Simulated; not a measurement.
The compound is CmNiAs (space group P-6m2, No. 187), taken as the input geometry of an electronic-structure calculation (not necessarily at equilibrium); the starting structure was generated, so it need not be a known form of this composition.

```
CELL_PARAMETERS angstrom
4.19226 0.00000 0.00000
-2.09613 3.63060 0.00000
0.00000 0.00000 4.14628
ATOMIC_POSITIONS crystal
As 0.66667 0.33333 0.50000
Ni 0.33333 0.66667 0.50000
Cm 0.00000 0.00000 0.00000
```

Bonds are taken as As–Ni below 2.7 Å; Cm is left out of the net, as the electropositive filling of the structure; no other contact counts. Simplification: prune 0- and 1-connected atoms, fold 2-connected ones into links.

What net does this leave?

The result is a uninodal 3-connected, two-periodic (layers) net: As and Ni are 3-connected nodes. It is the hcb net, known from graphene. The layers lie parallel to (001).

| node | links | point symbol | coordination sequence |
| --- | --- | --- | --- |
| As and Ni | 3 | 6³ | 3 6 9 12 |

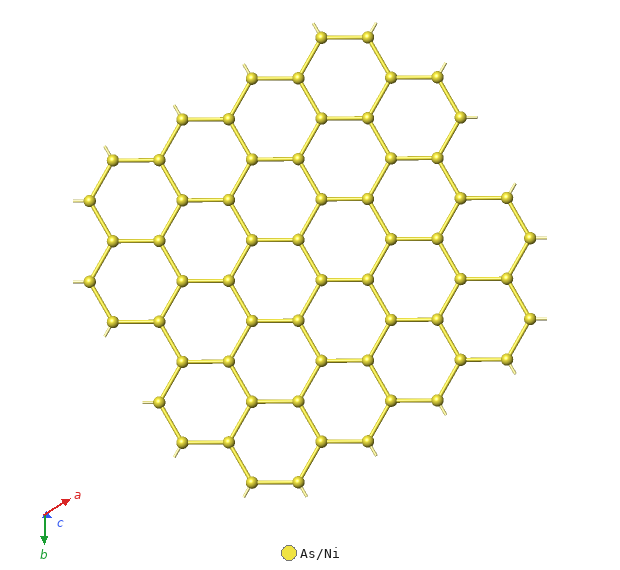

Nodes are coloured by topological kind. One layer is drawn. Edges to nodes outside the piece are drawn as stubs.

Run time: a run of the PBEsol single point behind this (3 atoms in its input) took 6.5 s (wall time) on 4 threads of Arm Neoverse V1, with a peak memory of 0.47 GiB. The host was shared, so the time is rough. The program was a development build.
